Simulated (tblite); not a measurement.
# Run report: C₂H₁₂B₆, relaxed scan

The run: relaxed scan of C₂H₁₂B₆ (nido-B6H10 (vinyl for H, site b on B)). Method and program: GFN2-xTB relaxed scan under a harmonic restraint, gas phase (tblite 0.8.0).

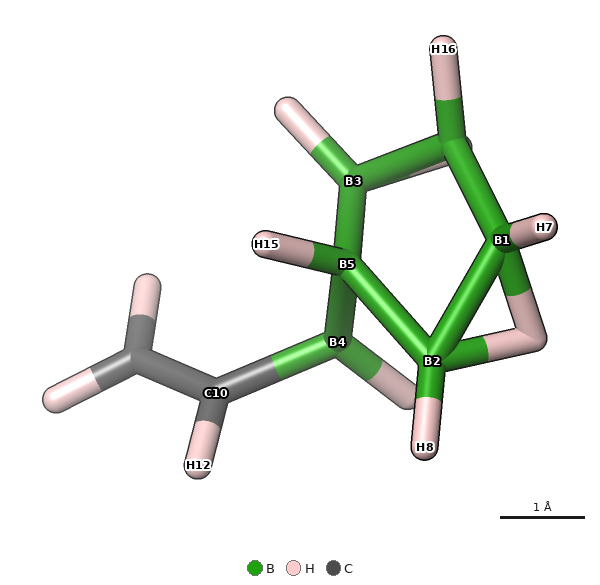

Fig. 1: The structure as given in the input (stick view, seen at a tilt; atoms are numbered from 1 in the order of the input). Bond lengths as drawn: B–B 1.62 to 1.81 Å, B–C 1.58 Å, B–H 1.17 to 1.34 Å, C–C 1.33 Å and C–H 1.08 to 1.09 Å.

Input file
```
{"job": {"xc": "GFN2-xTB", "basis": "xTB", "coordinate": [["d", [17, 1], 1], ["d", [17, 4], -1]], "kind": "drive"}, "charge": 0, "multiplicity": 1}
B     -1.054981    -2.228149    -0.092332
B     -1.359357    -1.046015     1.038012
B      0.675617    -0.179830    -1.194424
B     -0.418772     0.859709     0.017549
B      0.153380    -0.744262     0.447865
B      0.109099    -1.851997    -1.150554
H     -1.301687    -3.306665     0.311546
H     -1.933008    -0.868689     2.037456
H      1.809245    -0.062669    -1.492540
C      0.283592     1.973385     0.890804
C      1.248885     2.804396     0.525721
H     -0.086068     2.070880     1.908401
H      1.676785     2.782483    -0.465499
H      1.663133     3.548605     1.189300
H      1.065711    -0.876733     1.191069
H      0.931979    -2.620857    -1.502704
H     -2.122390    -1.422941     0.038868
H     -1.496345     1.165110    -0.342539
H      0.163023     0.942096    -1.317920
H     -0.029832    -0.898920    -2.049065
```

The first line tells a small driver script what to run in tblite; the rest is the geometry in Å.

Run as:
```bash
OMP_NUM_THREADS=1 python <driver script> task.json out
```

The program's output
```
point  coordinate     E/eV
  0      0.065     -480.61850
  1      0.197     -480.51928
  2      0.328     -480.40877
  3      0.460     -480.29191
  4      0.589     -480.15793
  5      0.718     -480.00751
  6      0.846     -479.83921
  7      0.973     -479.65175
```

Results in brief

```json
{"quantity": "outcome", "value": "converged"}
{"quantity": "hardware", "value": "1 CPU thread, shared host"}
{"quantity": "wall time", "value": "1.6 s"}
{"quantity": "peak memory", "value": "0.18 GiB"}
```

Hardware used: one thread of Arm Neoverse V1. The machine was shared with other jobs.
